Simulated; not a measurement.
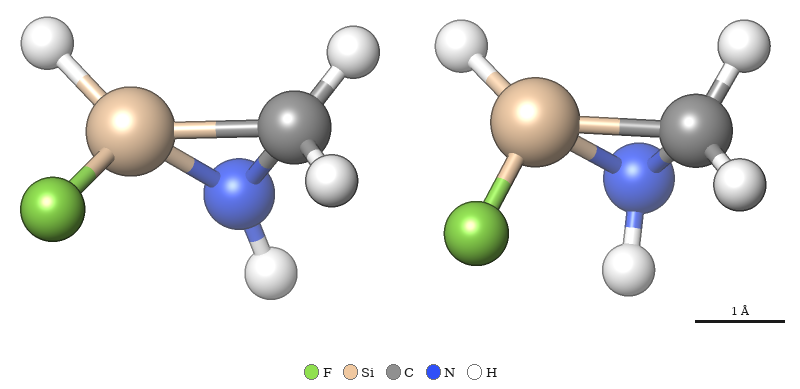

Two geometries of CH$_{4}$FNSi (coarse preliminary run), drawn at one scale. One is the start of a relaxation, the other its converged end. Style: ball-and-stick. Shown at a tilt.

Computed with an electronic-structure code, RKS PBE-D4/def2-SVP. Set-up: force threshold 0.03 eV/Å; at most 200 steps.

### Which of the two is the end point?

The left one is the relaxed one. The start comes from a force field. After 10 accepted moves (11 points after the start) the energy has fallen by 1.017 eV. The largest force component goes from 4 to 0.014 eV/Å. The line search rejected the trial step at point 8 of the run, counted from 0. The largest move after the best rigid fit is that of an H atom, 0.67 Å. By element the largest moves are H 0.67 Å, F 0.49 Å, Si 0.18 Å, N 0.18 Å, C 0.05 Å. Some distances before and after: C–N 1.390 → 1.503 Å, F–Si 1.549 → 1.640 Å, C–Si 1.808 → 1.853 Å, C–H 1.075 → 1.112 Å. Among the angles between lasting bonds that change: Si–N–H 102.1° → 143.4°, N–Si–H 102.0° → 120.6°, F–Si–N 104.5° → 121.9°.

Cost: the run behind this (8 atoms in its input) took 14 s of wall time on 2 threads of Arm Neoverse V2. Launch command: `dft run in.yaml --threads 2 --pin off --events-out ev --progress --plain --max-ram 4352MiB`. The host was shared, and the program was a development build.
